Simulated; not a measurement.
# The band structure of Ga₂S₂ bilayer

Ga₂S₂ bilayer, a = 3.591 Å in the plane. These bands were taken from a PBE calculation by the program (a plane-wave cutoff of 420 eV and 18 × 18 × 1 k-points). Zero is the top of the valence band.

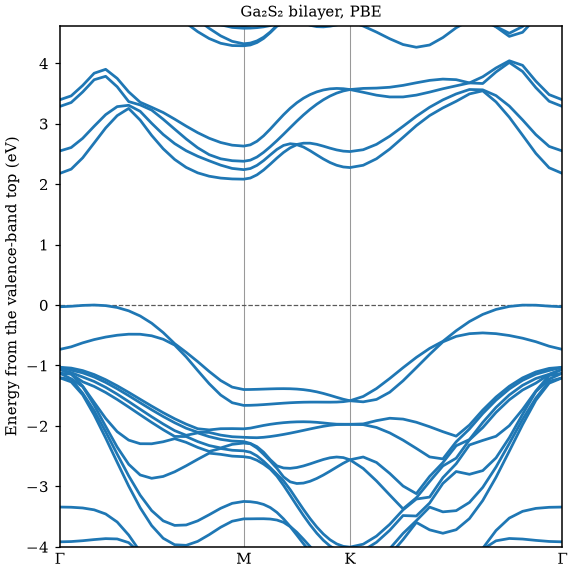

**Where on the path is the highest filled state?** Between Γ and M (about 19 % of the way from Γ). Another maximum, between Γ and K (about 19 % of the way from Γ), lies only 2 meV lower.

**Where is the bottom of the conduction band?** At M.

**Is the gap on this path direct, and how large is it?** Indirect, 2.08 eV; the smallest vertical gap is 2.21 eV.

PBE as a rule gives too small a gap, so the measured one is probably larger.

Cost of the run (SCF, bands and DOS, PBE-D3(BJ), GaS, 8 atoms, k-mesh 18×18×1, cutoff 420 eV): 54 s of wall time on 4 threads of Arm Neoverse V1, shared host.
